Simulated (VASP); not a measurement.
# Which face does Pt expose?, part 5 of 5

Aim: compare the low-index faces of Pt at one level of theory.

VASP 6.6.1; PBEsol; plane waves and PAW (Pt).

So far. Step 7 (Potential and states of the slab, 7 atoms, face Pt(100)): The vacuum level lies 5.80 eV above the Fermi level at the upper face; both faces agree, as the slab has next to no dipole. Step 8 (Surface relaxation, 9 atoms, face Pt(110)): The run ended after 15 ionic steps, 0.221 eV below its first step, once the forces on the free atoms met EDIFFG = -0.03.

## Step 9: Vacuum level and density of states, 9 atoms, face Pt(110)

The input, INCAR:

```
SYSTEM = Pt
PREC = Normal
ENCUT = 320
EDIFF = 1E-06
NELM = 120
ISMEAR = 1
SIGMA = 0.15
LREAL = .FALSE.
ALGO = Fast
GGA = PS
NBANDS = 55
LORBIT = 11
LWAVE = .FALSE.
LCHARG = .TRUE.
KPAR = 4
IDIPOL = 3
LDIPOL = .TRUE.
DIPOL = 0.5 0.5 0.5
LVHAR = .TRUE.
LVACPOTAV = .TRUE.
NEDOS = 1500
```

The input, POSCAR:

```
Pt
1.0
    3.9162069498      0.0000000000      0.0000000000
    0.0000000000      2.7691764907      0.0000000000
    0.0000000000      0.0000000000     26.0767059629
Pt
9
Direct
    0.0000000000      0.0000000000      0.2930657183
    0.5000000000      0.5000000000      0.3373565304
    0.0000000000      0.0000000000      0.3952646929
    0.5000000000      0.5000000000      0.4467177932
    0.0000000000      0.0000000000      0.5000000000
    0.5000000000      0.5000000000      0.5532822068
    0.0000000000      0.0000000000      0.6047353071
    0.5000000000      0.5000000000      0.6626434696
    0.0000000000      0.0000000000      0.7069342817
```

The input, KPOINTS:

```
Automatic mesh
0
Gamma
8 11 1
0 0 0
```

The projector-augmented-wave data sets are Pt (PBE family, release 64).

Command:

```sh
$ mpirun -np 4 vasp_std
```

The program printed:

```text
[... set-up lines as in an earlier step ...]
 entering main loop
       N       E                     dE             d eps       ncg     rms          rms(c)
DAV:   1     0.472765220601E+03    0.47277E+03   -0.32835E+04  3340   0.987E+02
DAV:   2    -0.359778158688E+02   -0.50874E+03   -0.48012E+03  3993   0.252E+02
DAV:   3    -0.627615729123E+02   -0.26784E+02   -0.24760E+02  3867   0.539E+01
DAV:   4    -0.636547547036E+02   -0.89318E+00   -0.87825E+00  4113   0.994E+00
[...]
RMM:  28    -0.595888310942E+02   -0.32883E-05   -0.14236E-07  1206   0.131E-03    0.202E-03
RMM:  29    -0.595888332470E+02   -0.21528E-05   -0.88707E-08  1293   0.125E-03    0.688E-04
RMM:  30    -0.595888340976E+02   -0.85056E-06   -0.51356E-08   882   0.929E-04
 [... a notice as in an earlier step ...]

   1 F= -.59588834E+02 E0= -.59586239E+02  d E =-.778600E-02
```

Wall time 81 s (4 MPI ranks of AMD EPYC 7R43, shared host); peak memory 0.93 GiB; 5.3 min of CPU time.

Parts of OUTCAR (step 9):

```text
  Total       -1.4707837     -5.7473325     -0.8320693      0.0000000      0.0000000      0.0000000
  in kB       -8.3327891    -32.5617626     -4.7141249      0.0000000      0.0000000      0.0000000
  external PRESSURE =     -15.2028922 kB  Pullay stress =       0.0000000 kB

 POSITION                                       TOTAL-FORCE (eV/Angst)
 -----------------------------------------------------------------------------------
      0.00000      0.00000      7.64219        -0.000000      0.000000     -0.006590
      1.95810      1.38459      8.79715         0.000000      0.000000      0.003865
      0.00000      0.00000     10.30720        -0.000000      0.000000      0.009237
      1.95810      1.38459     11.64893         0.000000      0.000000     -0.002544
      0.00000      0.00000     13.03835         0.000000      0.000000      0.000000
      1.95810      1.38459     14.42778         0.000000      0.000000      0.002544
      0.00000      0.00000     15.76950        -0.000000      0.000000     -0.009237
      1.95810      1.38459     17.27956         0.000000      0.000000     -0.003865
      0.00000      0.00000     18.43452         0.000000      0.000000      0.006590
 -----------------------------------------------------------------------------------
    total drift:                                0.000000      0.000000     -0.000000

  FREE ENERGIE OF THE ION-ELECTRON SYSTEM (eV)
  ---------------------------------------------------
  free  energy   TOTEN  =       -59.5888340976 eV

  energy  without entropy=      -59.5810481017  energy(sigma->0) =      -59.58623877

[... 2 parts as in an earlier step ...]

[... 1 further part left out ...]
[key lines of the parts left out:]
E-fermi :   2.4719
```

The planar average of the electrostatic potential oscillates, so the rows of the table below give means over windows of 1.41 Å about each position, cut where the curve ends. Its maxima inside the range that stand out by 2 % of the span (Å: eV): 9.6: -7.59, 11.0: -10.7, 12.4: -9.82, 13.7: -9.82, 15.1: -10.7, 16.5: -7.59. Its minima: 8.3: -13.9, 10.3: -12.5, 11.6: -12.7, 13.0: -12.7, 14.5: -12.7, 15.8: -12.5, 17.8: -13.9.

Zero at the Fermi level. Planar average of the electrostatic potential against height; means over each step:

```csv
height (Å),planar average of the electrostatic potential (eV)
0.70,5.43
2.11,5.43
3.52,5.43
4.93,5.39
6.34,3.08
7.75,-11.6
9.16,-10.5
10.57,-11.3
11.98,-11.2
13.39,-11.1
14.80,-11.6
16.21,-10.0
17.62,-13.1
19.03,-4.11
20.44,5.14
21.85,5.43
23.26,5.43
24.67,5.43
```

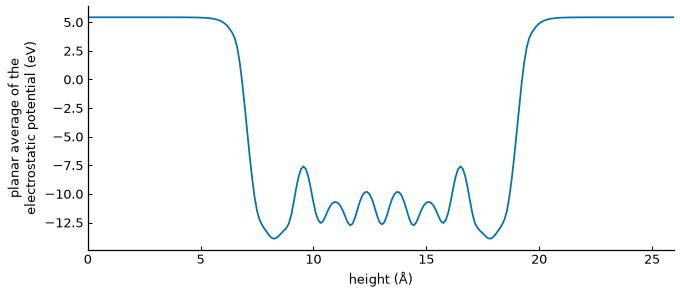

Planar average of the electrostatic potential against height.

The map of layer states is cut here 0.5 eV above the Fermi level, so it leaves out the states above that.

The vacuum level lies 5.43 eV above the Fermi level at the upper face; both faces agree, as the slab has next to no dipole.

The program found no field-free point at its default tolerance, but its printed level agrees with the flat part of the planar average.

On this mesh the fine structure of the density of states is sampling noise, and high empty states may be cut by the number of bands.

## Step 10: The faces side by side

This step: surfaces of a metal, PBEsol; plane waves and PAW (VASP 6.6.1).

This step runs nothing: it gathers the runs above.

Symmetric slabs, all atoms free. All faces:

| face | layers | area a surface atom (Å²) | work function (eV) | surface energy as cut (J/m²) | surface energy relaxed (J/m²) | change of the top spacing (%) |
| --- | --- | --- | --- | --- | --- | --- |
| Pt(111) | 7 | 6.641 | 5.774 | 1.827 | 1.823 | 0.75 |
| Pt(100) | 7 | 7.668 | 5.805 | 2.311 | 2.284 | -2.74 |
| Pt(110) | 9 | 10.85 | 5.432 | 2.467 | 2.303 | -16.58 |

Each surface energy is the slab's energy less its number of atoms times the bulk energy of -6.9672 eV, over twice the cell's area.

## Step 11: What came out

```
Pt(111) : 1.82 J/m², 5.77 eV
Pt(100) : 2.28 J/m², 5.80 eV
Pt(110) : 2.30 J/m², 5.43 eV
```

The cheapest face is Pt(111) at 1.82 J/m², against 2.28 for Pt(100) and 2.30 for Pt(110). The work functions are 5.80 eV for Pt(100), 5.77 eV for Pt(111) and 5.43 eV for Pt(110). The work functions lie within the mesh's noise of each other at the top. The densest face is also the cheapest, since it cuts the fewest bonds an area. The top spacing changes by +0.8 % on Pt(111), -2.7 % on Pt(100) and -16.6 % on Pt(110), the most on the most open face. One thickness was run for each face, and bulk and slab meshes don't match, which leaves some hundredths of a J/m². The cells are 1 × 1 and can't reconstruct. Spin-orbit coupling is left out, which matters for a heavy metal.

[Lines on the potential files, build, host, timing and source positions are cut from VASP's logs without a mark.]

[Logs are printed without paths, hosts, clocks, repeated set-up lines and the standing remarks that a program may print on its own settings, such as how far it seeks lower states.]

[Hosts, paths, dates, database ids (printed as entryN), source tags and the programs' standing remarks are cut or masked in the printed files.]

[Runs that stopped without an error message from VASP are left out.]

[In band tables of VASP the shares of atoms and orbitals are scaled to a sum of 1 inside the atoms' spheres.]
